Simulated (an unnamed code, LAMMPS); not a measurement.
# An extra electron or hole in glassy 58ZnO-42GeO2 (mol %) (104 atoms), part 2 of 3

Does an extra electron or hole in glassy 58ZnO-42GeO2 (mol %) (104 atoms) stay spread out, or do the atoms trap it?

unnamed code; Kohn-Sham DFT, LDA, PAW (set soft_2), plane waves.

The cell: 25 Zn, 18 Ge and 61 O. The quench rate of 200 K/ps is many orders above laboratory rates. The network of bonds at the start is that of the classical potential that made the cell. Sampling is at Γ alone, for a cell whose shortest periodic width is 11 Å.

So far. Step 2 (Single point at the start): The r.m.s. force at the start is 0.94 eV/Å. Step 3 (Relaxation): The relaxation converged after 25 steps, 9.27 eV below its start, with a largest force component of 0.034 eV/Å.

## (4) Single point at the relaxed geometry

One more single point at the end of the walk gives the fuller output and checks the residual forces.

File input.yaml:

```yaml
crystal:
  lattice:
    - [11.28964, 0.0, 0.0]
    - [0.0, 11.28964, 0.0]
    - [0.0, 0.0, 11.28964]
  atoms:
    - { symbol: Zn, position: [0.28835, 0.80765, 0.12794] }
    - { symbol: Zn, position: [0.86441, 0.56138, 0.04364] }
    - { symbol: Zn, position: [0.26956, 0.41565, 0.67593] }
    - { symbol: Zn, position: [0.29675, 0.9449, 0.87527] }
    - { symbol: Zn, position: [0.96365, 0.48974, 0.75202] }
    - { symbol: Zn, position: [0.39432, 0.2543, 0.50122] }
    [... 92 atom lines left out ...]
    - { symbol: O, position: [0.88201, 0.84602, 0.05441] }
    - { symbol: O, position: [0.85322, 0.38603, 0.66142] }
    - { symbol: O, position: [0.28771, 0.1063, 0.9123] }
    - { symbol: O, position: [0.42885, 0.37201, 0.61334] }
    - { symbol: O, position: [0.21323, 0.24527, 0.66851] }
    - { symbol: O, position: [0.23138, 0.57236, 0.0065] }
kpoints:
  mp_grid: { grid: [1, 1, 1] }
hamiltonian:
  xc: lda
scf:
  occupations: { method: fixed }
output:
  forces: true
  stress: true
  populations: true
  dos:
    method: { smearing: { sigma: 0.15 } }
    de: 0.1
    projected: { site_lists: { Ge: [Ge], O: [O], Zn: [Zn] } }
  eigenvalues: true
  write_density: true
  write_potential: true
  volumetric_format: npy
```

Started as:

```sh
dft run input.yaml --threads 4 --pin off --max-ram 8192MiB --backend cpu --events-out ev --progress --plain --runs-dir out
```

Numbers of over 12 decimals in the logs are rounded to 6 here.

The program printed:

```text
[...]
Crystal: 104 atoms, lattice volume = 1438.932 Å³
Basis set: ecut = 420 eV, 28113 PW (Γ)
Bands: 563, of which v1, the nominal top of the filled ones, is band 459 counted from 1 (458 counted from 0)
Symmetry: 1 space group operations
[...]
k-points: 1
[...]
SCF iter   1: F=—  HF=-190905.990310 eV  |F-HF|=—  |Δ(HF+E_count)|=         —  Δρ=1.60e-2  dr2=3.30e0  ethr=1.77e-3  ⟨swp⟩=5.0  Hψ=1925  notcnv=0  defer=101
[...]
SCF iter  11: F=-190905.045094 eV  HF=-190905.045094 eV  |F-HF|=7.08e-8  |Δ(HF+E_count)|=   1.47e-7  Δρ=1.67e-6  dr2=7.09e-8  ethr=1.09e-11  ⟨swp⟩=15.0  Hψ=4648  notcnv=0
SCF 1 converged in 11 iterations: F = -190905.045094 eV  dr2 = 7.09e-8
[...]
SCF converged after 11 iterations
Free energy (F): -190905.045094 eV
[...]
Internal energy: -190905.045094 eV  (E = F + TS)
E sigma→0 (E₀):  -190905.045094 eV
Fermi energy:    5.055933 eV
[...]
--- Forces (eV/Å), atoms counted from 1 ---
  atom   1  Zn    -0.00887330    -0.00025295     0.00948254
  atom   2  Zn    -0.00395260     0.00883408    -0.00138677
  atom   3  Zn    -0.01244627    -0.00558827     0.00595698
  atom   4  Zn     0.02687992    -0.00601674    -0.00100524
  atom   5  Zn    -0.00723373     0.00524555     0.00162314
  atom   6  Zn    -0.00467936    -0.00304434    -0.00014148
  atom   7  Zn     0.00358459    -0.00761751    -0.00215993
  atom   8  Zn     0.00757858     0.00455167     0.01062559
  atom   9  Zn     0.01349716    -0.00950385    -0.00758156
  atom  10  Zn     0.01169616    -0.00227883     0.00667976
  atom  11  Zn     0.00507193    -0.00788127    -0.00330341
  atom  12  Zn    -0.00203068     0.00448529     0.00394284
  atom  13  Zn    -0.00242479     0.00038464    -0.01188691
  atom  14  Zn    -0.00113377     0.00473334    -0.00094153
[...]
atom 103  O      0.00225904    -0.00645733    -0.00147727
  atom 104  O      0.00866504    -0.00413555    -0.00127432
  max |Σ_I F_I| component: 7.48e-5 eV/Å
--- Stress (GPa, compression-positive) ---
       -4.758195      -0.881063      -0.653920
       -0.881063      -2.811236      -0.930436
       -0.653920      -0.930436      -2.290570
  P = ⅓ Tr σ = -3.2867 GPa (-32.867 kbar)
--- Band table (eV) ---
[...]
--- Löwdin populations: 104 sites ---
  site symbol       q [e]
     0     Zn     10.5276
     1     Zn     10.5108
     2     Zn     10.5269
[...]
103      O      6.7268
  spilling = 0.007190 (of n_electrons = 918.000000)
```

Wall time 24 s (4 threads of Intel Xeon Platinum 8375C at 2.90GHz (Ice Lake), shared host); peak memory 2.3 GiB.

The run gave:

* free energy: -190905.0451 eV
* free energy per atom: -1835.6254 eV/atom
* SCF cycles: 11
* pressure: -3.287 GPa
* r.m.s. force component: 0.00846 eV/Å
* longest force: 0.03364 eV/Å
* Fermi energy: 5.056 eV
* gap (highest filled to lowest empty level): 1.061 eV
* spilling of the projection: 0.00719

Löwdin charges by element and coordination (they lack the spilled electrons, 0.063 e an atom on average):

```csv
element,coordination,atoms,mean charge (e),spread,least,most
Ge,all,18,1.46,0.0443,1.33,1.53
Ge,4,16,1.47,0.0294,1.41,1.53
Ge,5,2,1.36,0.0367,1.33,1.40
O,all,61,-0.921,0.130,-1.22,-0.699
O,2,14,-0.767,0.0771,-0.922,-0.699
O,3,41,-0.950,0.0964,-1.22,-0.756
O,4,6,-1.08,0.0958,-1.22,-0.989
Zn,all,25,1.46,0.0208,1.40,1.49
Zn,3,4,1.44,0.0281,1.40,1.47
Zn,4,16,1.46,0.0154,1.42,1.49
Zn,5,5,1.48,0.009,1.47,1.49
```

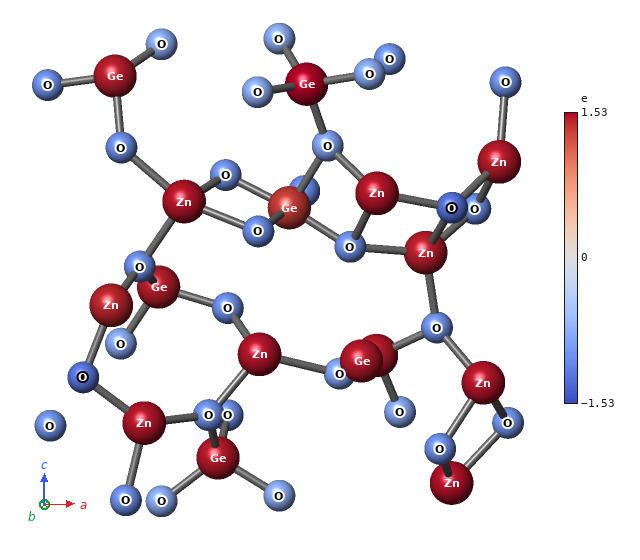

Atoms coloured by Löwdin charge. Drawn is a slice 4 Å thick, seen along the normal of the ac plane. Bonds to atoms that aren't drawn are left out.

States in the cell by windows of 1 eV, zero at the Fermi level; the larger projections on atomic orbitals stand beside the total:

```csv
from (eV),to (eV),total,O p,Zn d
-14,-11,0.0,0.0,0.0
-11,-10,1.9,1.1,0.0
-10,-9,9.6,5.4,0.3
-9,-8,14.6,8.1,1.2
-8,-7,13.9,7.4,2.9
-7,-6,77.2,32.2,36.5
-6,-5,145.0,33.1,105.0
-5,-4,95.4,27.3,60.0
-4,-3,67.6,42.0,17.4
-3,-2,79.5,63.7,10.5
-2,-1,85.9,72.4,10.1
-1,0,24.1,19.8,3.4
0,1,1.6,0.9,0.2
1,2,1.6,0.1,0.0
2,3,4.2,1.0,0.0
3,4,15.3,3.7,0.1
4,5,23.3,5.0,0.1
```

With fixed occupations the program's Fermi level is the highest filled level; weight inside the gap is the broadening of levels at its edges.

Between -26 and -14 eV lie 302 more states.

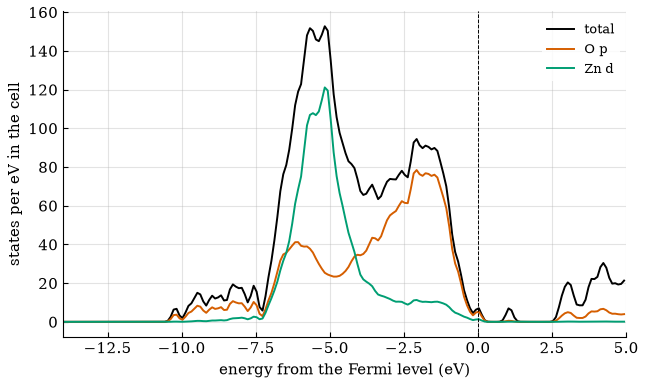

Total and projected density of states, with the broadening of the input.

The levels nearest the highest filled one (over half full), pooled over k-points and spins:

```csv
level less the highest filled one (eV),occupation
-0.717,2
-0.672,2
-0.594,2
-0.514,2
-0.339,2
0,2
1.06,0
2.80,0
2.93,0
3.02,0
3.12,0
3.20,0
```

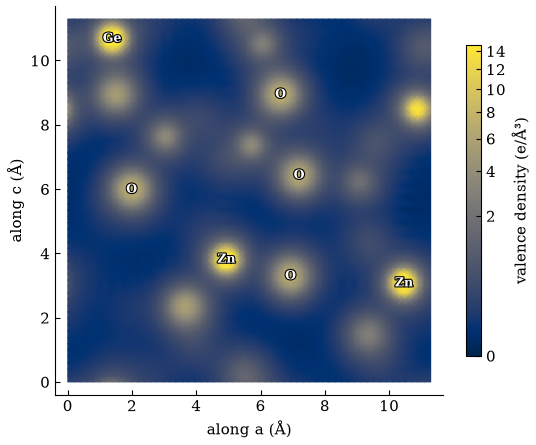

Valence density in the ac plane at fractional y = 0.463, with atoms of Zn and Ge and O within 0.2 Å of it. It is the smooth field of the valence electrons, not physical close to the nuclei. The colour scale is stretched toward low values.

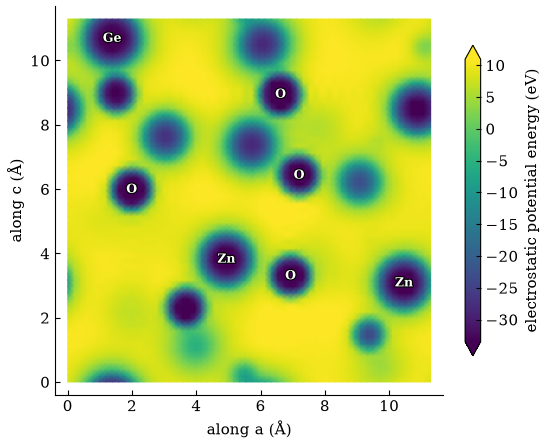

Electrostatic potential energy in the ac plane at fractional y = 0.463, with atoms of Zn and Ge and O within 0.2 Å of it. With pseudopotentials it is smooth inside the atoms' cores, unlike the true potential.

Filled and empty levels are parted by 1.06 eV (at Γ alone); a local or semilocal functional tends to put such gaps too low. In a disordered cell it changes from sample to sample, and tail or defect levels can set it. Mean Löwdin charges: Ge +1.46, O -0.92, Zn +1.46 e (they miss 0.72 % of the electrons, so they add up to more than the cell's charge).

## (5) An extra electron, atoms held

The electron count changes by one with the atoms held: a vertical process, on a uniform background, with spin and a narrow Fermi–Dirac smearing. Its energy against the neutral cell hangs on the program's zero of potential.

File input.yaml:

```yaml
crystal:
  lattice:
    - [11.28964, 0.0, 0.0]
    - [0.0, 11.28964, 0.0]
    - [0.0, 0.0, 11.28964]
  atoms:
    [... the 104 atom lines of step 4 ...]
total_charge: -1
kpoints:
  mp_grid: { grid: [1, 1, 1] }
hamiltonian:
  xc: lda
scf:
  occupations: { method: fermi_dirac, width: 0.01 }
  lower_state_search: "off"
output:
  forces: true
  stress: true
  populations: true
  dos:
    method: { smearing: { sigma: 0.1 } }
    de: 0.1
    projected: { site_lists: { Ge: [Ge], O: [O], Zn: [Zn] } }
  eigenvalues: true
  write_density: true
  write_potential: true
  volumetric_format: npy
magnetization:
  spin_polarized: true
  initial_magnetization: 1
```

The program printed:

```text
[...]
Crystal: 104 atoms, lattice volume = 1438.932 Å³
Basis set: ecut = 420 eV, 28113 PW (Γ)
Bands: 564, of which v1, the nominal top of the filled ones, is band 460 counted from 1 (459 counted from 0)
Symmetry: 1 space group operations
[...]
k-points: 1
[...]
Starting moments: Σ|m| = 1 μB on 104 of 104 sites
[...]
SCF iter   1: F=—  HF=-190929.719370 eV  |F-HF|=—  |Δ(HF+E_count)|=         —  Δρ=4.48e-2 (↑4.34e-2 ↓4.48e-2)  dr2=8.80e1  dr2_m=1.60e-2  M=1.000 μB ∫|m|=1.015 μB  β_m=1.00  ethr=3.10e-3  ⟨swp⟩=6.0  Hψ=4288  notcnv=0  defer=68
[...]
spin=Collinear: Resta preconditioning applied to the charge; magnetization (m = ρ↑ − ρ↓) channel mixes plain (no charge-response kernel on spin).
SCF iter   2: F=—  HF=-190910.211565 eV  |F-HF|=—  |Δ(HF+E_count)|=         —  Δρ=2.54e-2 (↑2.54e-2 ↓2.54e-2)  dr2=3.24e1  dr2_m=2.74e-3  M=0.634 μB ∫|m|=0.673 μB  β_m=0.30  ethr=3.10e-3  ⟨swp⟩=2.0  Hψ=1912  notcnv=0  defer=196
[...]
SCF iter   8: F=—  HF=-190898.940522 eV  |F-HF|=—  |Δ(HF+E_count)|=   2.65e-3  Δρ=3.05e-4 (↑2.97e-4 ↓3.05e-4)  dr2=3.02e-3  dr2_m=3.75e-4  M=0.225 μB ∫|m|=0.248 μB  β_m=0.30  ethr=1.28e-6  ⟨swp⟩=2.0  Hψ=1844  notcnv=0  defer=196
[...]
spin-set hold released at iteration 8 (site moments contracting): the magnetisation degrees of freedom join the quasi-Newton model from the next iteration; the mixer history was flushed
SCF iter   9: F=—  HF=-190898.942000 eV  |F-HF|=—  |Δ(HF+E_count)|=   1.48e-3  Δρ=2.40e-4 (↑2.28e-4 ↓2.40e-4)  dr2=1.89e-3  dr2_m=2.39e-4  M=0.200 μB ∫|m|=0.220 μB  β_m=0.62  ethr=3.29e-7  ⟨swp⟩=1.5  Hψ=933  notcnv=0  defer=196
SCF iter  10: F=—  HF=-190898.944828 eV  |F-HF|=—  |Δ(HF+E_count)|=   2.83e-3  Δρ=7.93e-5 (↑7.93e-5 ↓7.19e-5)  dr2=2.62e-4  dr2_m=2.56e-5  M=0.095 μB ∫|m|=0.105 μB  β_m=0.78  ethr=2.06e-7  ⟨swp⟩=2.0  Hψ=1558  notcnv=0  defer=196
[...]
SCF iter  18: F=-190898.942807 eV  HF=-190898.942807 eV  |F-HF|=2.04e-9  |Δ(HF+E_count)|=  5.53e-10  Δρ=4.43e-7 (↑3.32e-7 ↓4.43e-7)  dr2=2.91e-9  dr2_m=1.41e-9  M=0.001 μB ∫|m|=0.001 μB  β_m=0.82  ethr=4.31e-12  ⟨swp⟩=5.0  Hψ=6338  notcnv=0
SCF iter  19: F=-190898.942807 eV  HF=-190898.942807 eV  |F-HF|=1.75e-9  |Δ(HF+E_count)|=   4.66e-9  Δρ=2.88e-7 (↑2.88e-7 ↓2.17e-7)  dr2=2.51e-9  dr2_m=1.98e-10  M=0.000 μB ∫|m|=0.000 μB  ethr=1.00e-12  ⟨swp⟩=5.0  Hψ=5498  notcnv=0
WARN: the starting moments were not kept: the SCF closed with an absolute magnetisation of 3.0e-4 μB, where they sum to 1 μB in size (104 sites). That is at most 0.1 of that sum. Measured as dr2_m measures the in/out step, that magnetisation stands 5.5e-10 eV from none, [...]
SCF 1 converged in 19 iterations: F = -190898.942807 eV  dr2 = 2.51e-9
[...]
SCF converged after 19 iterations
Magnetization: 0.0003 μB (459.5001 up, 459.4999 down)
Absolute magnetization: 0.0003 μB (∫|ρ↑−ρ↓|, with the PAW one-centre terms)
[...]
Per-site moments (μB) at R_I (Å): [(1.008218922870288e-6, 0.759126), (4.884574623551173e-7, 0.792169), (4.5121025873975306e-7, 0.821629), (8.924166258959102e-7, 0.721672), (6.639209908847137e-7, 0.795380), [...]
Free energy (F): -190898.942807 eV
[...]
Internal energy: -190898.928944 eV  (E = F + TS)
E sigma→0 (E₀):  -190898.935876 eV
Entropy (-TS):   -0.013863 eV (-0.133 meV/atom)
Fermi energy:    6.115077 eV
[...]
Σ components = -190898.942807   (vs F -190898.942807, Δ=0.00e0)
--- Forces (eV/Å), atoms counted from 1 ---
  atom   1  Zn     0.02371305     0.01078158     0.04756322
  atom   2  Zn    -0.00508972     0.02990724    -0.01291688
  atom   3  Zn    -0.01229899    -0.02289584     0.01004847
  atom   4  Zn    -0.00430881    -0.00759928     0.06178419
[...]
atom 104  O     -0.03419280     0.02229792    -0.04265284
  max |Σ_I F_I| component: 7.59e-5 eV/Å
--- Stress (GPa, compression-positive) ---
       -4.218166      -0.872910      -0.660662
       -0.872910      -2.348830      -0.876477
       -0.660662      -0.876477      -1.873578
  P = ⅓ Tr σ = -2.8135 GPa (-28.135 kbar)
--- Band table (eV) ---
[...]
--- Löwdin populations: 104 sites ---
  site symbol       q [e]    m [muB]
     0     Zn     10.5583     0.0000
     1     Zn     10.5284     0.0000
     2     Zn     10.5375     0.0000
[...]
103      O      6.7316     0.0000
  spilling = 0.007228 (of n_electrons = 919.000000)
```

It took 67 s on 4 threads; peak memory 3.9 GiB; 4.4 min of CPU time.

The program notes that starting moments were not kept.

An extra electron, atoms held: the energy stands 6.10 eV above that of the reference. An odd electron should give 1 μB; this run ended with the carrier shared between both spins.

The levels nearest the highest filled one (over half full), pooled over k-points and spins:

```csv
level less the highest filled one (eV),occupation
-1.06,1
-1.06,1
0,0.5
0,0.5
1.75,0
1.75,0
1.88,0
1.88,0
```

## (6) An extra electron, atoms relaxed

The atoms now respond to the charge; the energy gained comes from screening by the atoms, from trapping if the charge localises, and from any strain left in the reference.

input.yaml, the sections that differ from step 5:

```yaml
output:
  forces: true
relax:
  f_tol: 0.05
  max_steps: 90
# crystal, total_charge, kpoints, hamiltonian, scf, magnetization: as in step 5
```

The program printed:

```text
[...]
Crystal: 104 atoms, lattice volume = 1438.932 Å³
Basis set: ecut = 420 eV, 28113 PW (Γ)
Bands: 564, of which v1, the nominal top of the filled ones, is band 460 counted from 1 (459 counted from 0)
Symmetry: 1 space group operations
[...]
k-points: 1
[...]
Starting moments: Σ|m| = 1 μB on 104 of 104 sites
[...]
SCF iter   1: F=—  HF=-190929.719370 eV  |F-HF|=—  |Δ(HF+E_count)|=         —  Δρ=4.48e-2 (↑4.34e-2 ↓4.48e-2)  dr2=8.80e1  dr2_m=1.60e-2  M=1.000 μB ∫|m|=1.015 μB  β_m=1.00  ethr=3.10e-3  ⟨swp⟩=6.0  Hψ=4288  notcnv=0  defer=68
[...]
SCF iter   2: F=—  HF=-190910.211569 eV  |F-HF|=—  |Δ(HF+E_count)|=         —  Δρ=2.54e-2 (↑2.54e-2 ↓2.54e-2)  dr2=3.24e1  dr2_m=2.74e-3  M=0.634 μB ∫|m|=0.673 μB  β_m=0.30  ethr=3.10e-3  ⟨swp⟩=2.0  Hψ=1912  notcnv=0  defer=196
[...]
SCF iter   8: F=—  HF=-190898.938380 eV  |F-HF|=—  |Δ(HF+E_count)|=   5.05e-4  Δρ=3.05e-4 (↑2.97e-4 ↓3.05e-4)  dr2=3.02e-3  dr2_m=3.75e-4  M=0.225 μB ∫|m|=0.248 μB  β_m=0.30  ethr=1.28e-6  ⟨swp⟩=2.0  Hψ=2040  notcnv=0  defer=196
[...]
SCF iter  10: F=—  HF=-190898.942672 eV  |F-HF|=—  |Δ(HF+E_count)|=   2.82e-3  Δρ=8.05e-5 (↑8.05e-5 ↓7.23e-5)  dr2=2.67e-4  dr2_m=2.56e-5  M=0.095 μB ∫|m|=0.105 μB  β_m=0.77  ethr=2.06e-7  ⟨swp⟩=2.0  Hψ=1558  notcnv=0  defer=196
[...]
SCF iter  13: F=-190898.942796 eV  HF=-190898.942807 eV  |F-HF|=1.11e-5  |Δ(HF+E_count)|=   3.28e-5  Δρ=1.79e-5 (↑1.79e-5 ↓1.73e-5)  dr2=9.57e-6  dr2_m=1.05e-6  M=0.020 μB ∫|m|=0.022 μB  β_m=0.70  ethr=1.91e-9  ⟨swp⟩=1.0  Hψ=2990  notcnv=0
SCF iter  14: F=-190898.942806 eV  HF=-190898.942806 eV  |F-HF|=3.09e-7  |Δ(HF+E_count)|=   6.92e-7  Δρ=5.51e-6 (↑5.30e-6 ↓5.51e-6)  dr2=5.49e-7  dr2_m=2.43e-7  M=0.010 μB ∫|m|=0.011 μB  ethr=1.04e-9  ⟨swp⟩=1.0  Hψ=2988  notcnv=0
[...]
SCF 1 converged in 14 iterations: F = -190898.942806 eV  dr2 = 5.49e-7
[...]
relax step   1: F+E_penalty+E_count = -190898.94280649 eV  Δ(F+E_penalty+E_count) = +0.000e0 eV  max|allowed force component| = 8.169e-2 eV/Å  Δτ_max = 0.0000 Å  (14 SCF iters, dr2 threshold 6.25e-5 eV, accepted)
[...]
relax step   2: F+E_penalty+E_count = -190898.94946493 eV  Δ(F+E_penalty+E_count) = -6.658e-3 eV  max|allowed force component| = 5.455e-2 eV/Å  Δτ_max = 0.0122 Å  (12 SCF iters, accepted)
[...]
relax step   3: F+E_penalty+E_count = -190898.95500478 eV  Δ(F+E_penalty+E_count) = -5.540e-3 eV  max|allowed force component| = 1.861e-2 eV/Å  Δτ_max = 0.0312 Å  (8 SCF iters, accepted)
SCF converged after 8 iterations
Magnetization: -0.0000 μB (459.5000 up, 459.5000 down)
Absolute magnetization: 0.0001 μB (∫|ρ↑−ρ↓|, with the PAW one-centre terms)
[...]
Per-site moments (μB) at R_I (Å): [(-1.8956444103371138e-7, 0.761264), (-8.337229530002103e-8, 0.792383), (-7.76798269310856e-8, 0.822020), (-1.4876611317258138e-7, 0.723064), (-1.1088361140651425e-7, 0.796315), [...]
Free energy (F): -190898.955005 eV
[...]
Internal energy: -190898.941142 eV  (E = F + TS)
E sigma→0 (E₀):  -190898.948073 eV
Entropy (-TS):   -0.013863 eV (-0.133 meV/atom)
Fermi energy:    6.094215 eV
[...]
Σ components = -190898.955005   (vs F -190898.955005, Δ=0.00e0)
--- Forces (eV/Å), atoms counted from 1 ---
  atom   1  Zn     0.00649251     0.01555931     0.01607228
  atom   2  Zn    -0.00594818    -0.00181184     0.00563497
  atom   3  Zn     0.00410151     0.00316610    -0.00057704
  atom   4  Zn     0.00704912    -0.01696450     0.00499180
[...]
atom 104  O      0.00806828    -0.01185257     0.00659718
  max |Σ_I F_I| component: 1.63e-4 eV/Å
--- Relaxed structure (3 steps of the walk, 3 accepted, 0 SCFs on fresh bases) ---
  F+E_penalty+E_count = -190898.95500478 eV   max|allowed force component| = 1.861e-2 eV/Å
  atoms:
    - { symbol: Zn, position: [0.289091, 0.810093, 0.130815] }
    - { symbol: Zn, position: [0.863726, 0.561137, 0.043602] }
    - { symbol: Zn, position: [0.269759, 0.415265, 0.676559] }
    - { symbol: Zn, position: [0.296433, 0.944826, 0.876268] }
[...]
- { symbol: O, position: [0.231307, 0.573357, 0.00643767] }
```

Wall time 93 s (4 threads); peak memory 3.9 GiB; 6 min of CPU time.

The relaxation converged after 3 steps, 0.0122 eV below its start, with a largest force component of 0.019 eV/Å.

An extra electron, atoms relaxed: the energy stands 6.09 eV above that of the reference. An odd electron should give 1 μB; this run ended with the carrier shared between both spins.

(Continued in part 3 of 3.)

[Logs are printed without paths, hosts, clocks, repeated set-up lines and the standing remarks that a program may print on its own settings, such as how far it seeks lower states.]

[Hosts, paths, dates, database ids (printed as entryN), source tags and the programs' standing remarks are cut or masked in the printed files.]
